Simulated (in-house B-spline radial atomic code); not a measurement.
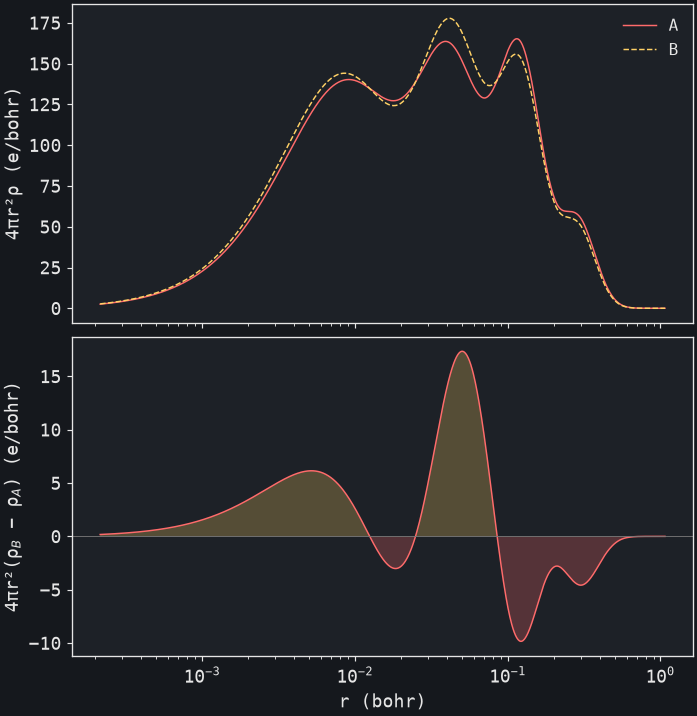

Two charge states of neptunium were computed: Np⁵⁵⁺ in [He] 2s1 2p6 3s2 3p6 3d10 4s2 4p6 4d3 (open shells shared over both j by 2j + 1); Np⁵⁶⁺ in [Ne] 3s2 3p5 3d10 4s2 4p5 4d3 (3p1/2: 1, 3p3/2: 4, 4p1/2: 2, 4p3/2: 3, 4d3/2: 1.2, 4d5/2: 1.8). Theory: Dirac-Hartree-Fock, average of configuration, Fermi nucleus, basis-set limit (computed with an in-house B-spline radial code).

The plot shows both radial densities and the radial density of run B less that of run A; on the logarithmic r axis, areas aren't charges.

Which run is A and which is B? Where does the charge move?

Answer. A is Np⁵⁵⁺ in [He] 2s1 2p6 3s2 3p6 3d10 4s2 4p6 4d3 (open shells shared over both j by 2j + 1); B is Np⁵⁶⁺ in [Ne] 3s2 3p5 3d10 4s2 4p5 4d3 (3p1/2: 1, 3p3/2: 4, 4p1/2: 2, 4p3/2: 3, 4d3/2: 1.2, 4d5/2: 1.8). B holds 0.68 electrons more than A where the difference is positive (most at r = 0.050 bohr) and 1.7 electrons fewer where it is negative (most at r = 0.12 bohr), a net change of −1. The energy of B less that of A is −13.65 keV.

Two timed runs behind this took 0.4 s of wall time each, on one thread (processor not recorded).
